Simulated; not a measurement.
A series of calculations on BBrF₂ and related structures

Part 1: Relaxation

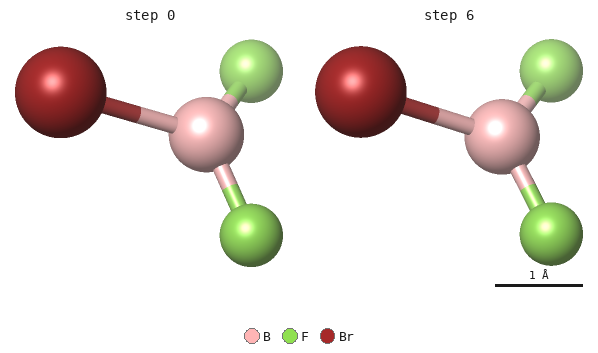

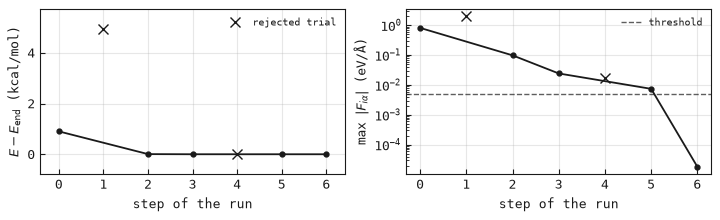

First and last geometry of a relaxation of BBrF₂, with the history of the run. Style: ball-and-stick. Shown at a tilt.

It is one of the separated products of a reaction.

Computed with RKS PBE0-D4/def2-TZVP. Settings: force threshold 0.005 eV/Å; at most 200 steps.

**What do the curves and the structures tell?**

It converged. The largest move after the best rigid fit is that of the B atom, 0.060 Å. Largest moves by element: B 0.060 Å, F 0.023 Å, Br 0.017 Å. Among the contacts that change: B–Br 1.919 → 1.903 Å. Over 4 accepted moves (6 points after the start) the energy falls by 0.90 kcal/mol. Largest force component: 0.81 eV/Å at the start, under 0.0001 eV/Å at the end. The line search rejected the trial steps at points 1, 4 of the run, counted from 0.

Part 2: Relaxation

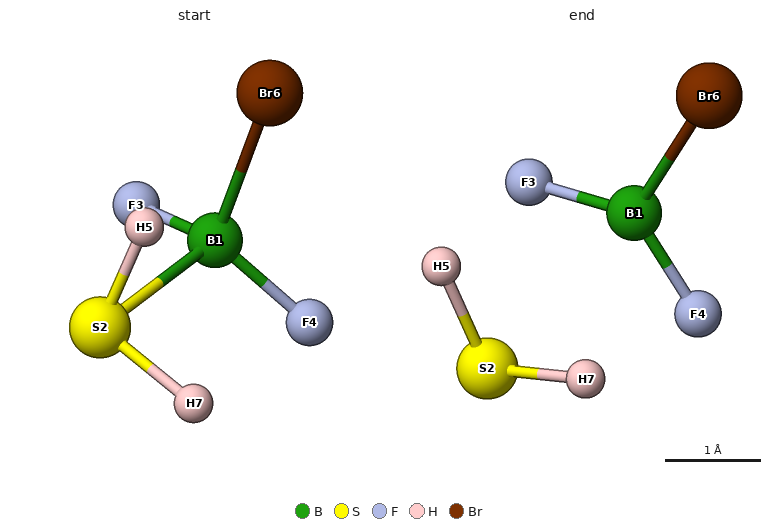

The structure of BH2SBrF2 (started from a transition state, displaced along its imaginary mode) before (left) and after (right) a relaxation, at one scale.

A ball-and-stick model, seen from a free direction.

Computed with RKS PBE0-D4/def2-TZVP.

The input:
```yaml
crystal:
  periodic: [false, false, false]
  atoms:
    - {symbol: B, position_ang: [-0.701588, -0.287772, -0.223939]}
    - {symbol: S, position_ang: [1.288326, 0.265778, -0.519603]}
    - {symbol: F, position_ang: [-0.931861, -1.326375, -1.066129]}
    - {symbol: F, position_ang: [-1.479826, 0.812987, -0.406197]}
    - {symbol: H, position_ang: [1.181442, -0.178085, 0.656410]}
    - {symbol: Br, position_ang: [-0.439883, -0.843327, 1.739105]}
    - {symbol: H, position_ang: [1.083388, 1.556694, -0.179546]}
basis:
  gaussian: {orbitals: def2-TZVP}
hamiltonian: {xc: pbe0, dispersion: d4}
relax: {f_tol: 0.005, max_steps: 200}
```

### Summarise the run.

The largest move after the best rigid fit is that of H5, 1.09 Å. By element the largest moves are H 1.09 Å, Br 0.64 Å, B 0.56 Å, S 0.47 Å, F 0.40 Å. Among the contacts that change: H5–Br6 2.060 → 3.607 Å, B1–S2 2.087 → 2.978 Å, S2–Br6 3.053 → 3.769 Å, B1–Br6 2.057 → 1.919 Å. Bonds break, among them: B1–S2 (2.09 → 2.98 Å). Among the angles between lasting bonds that change: F3–B1–Br6 114.0° → 119.7°, F4–B1–Br6 114.8° → 119.7°, F3–B1–F4 116.0° → 119.8°. After 27 accepted moves (32 points after the start) the energy has fallen by 66.6 kJ/mol. Largest force component: 3.6 eV/Å at the start, 0.0027 eV/Å at the end. The line search rejected the trial steps at points 8, 26, 27, 29, 31 of the run, counted from 0. The forces were under the threshold at step 25 (counted from 0), but the run went on from there. The run took about 7 core-minutes on a shared host.

Part 3: Reaction

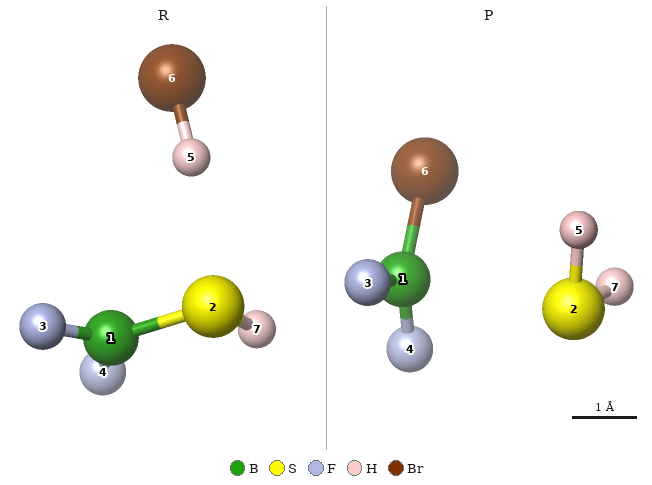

Reactant (R) and product (P) of one elementary step of BH2SBrF2. The picture is a ball-and-stick view, seen face on.

Stationary points at PBE0-D4/def2-TZVP, single-point energies with CCSD(T)/CBS, PBE-D4, PBE0-D4, wB97M-V (def2-TZVPP where no basis is named). The energies are electronic, without zero-point or thermal terms, and both ends are the minima reached downhill from the saddle, with any fragments still in contact. CCSD(T)/CBS stands for a frozen-core estimate: MP2 correlation extrapolated from def2-TZVPP and def2-QZVPP, CCSD(T) minus MP2 from the smaller set.

**What is the transition state like, and how high is the barrier?**

Counted by bonded pieces, R holds BHSF₂ + HBr and P holds BBrF₂ + H₂S. From R over the saddle to P, bonds form: B1–Br6 (4.26 → 2.38 → 1.92 Å), S2–H5 (2.49 → 1.64 → 1.34 Å). Bonds break: B1–S2 (1.81 → 1.96 → 2.98 Å), H5–Br6 (1.43 → 1.70 → 3.61 Å). The saddle has one imaginary mode, 740i cm⁻¹. With CCSD(T)/CBS the barrier is 0.91 eV from R and 1.01 eV from P, and P lies 0.10 eV below R.

```tsv
level	barrier from R (eV)	barrier from P (eV)	P less R (eV)
CCSD(T)/CBS	0.91	1.01	−0.10
PBE-D4	0.54	0.59	−0.05
PBE0-D4	0.70	0.77	−0.07
wB97M-V	0.88	1.01	−0.13
```

Against CCSD(T)/CBS, wB97M-V comes closest on the barrier from R (−0.03 eV) and PBE-D4 misses most (−0.37 eV).

The saddle point in the same view, with dashed sticks for the bonds that form or break:

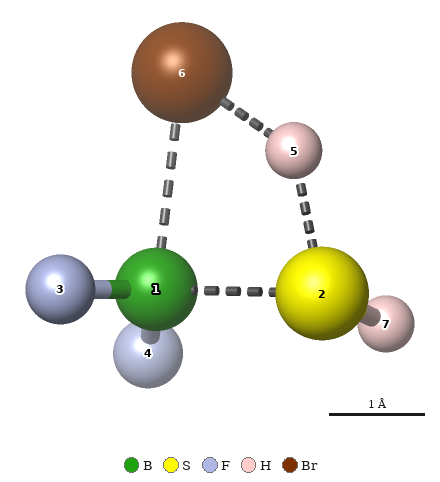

Limits of the set-up: the start holds two separate molecules, 2.5 Å apart at their closest, whose relative position is a soft coordinate.
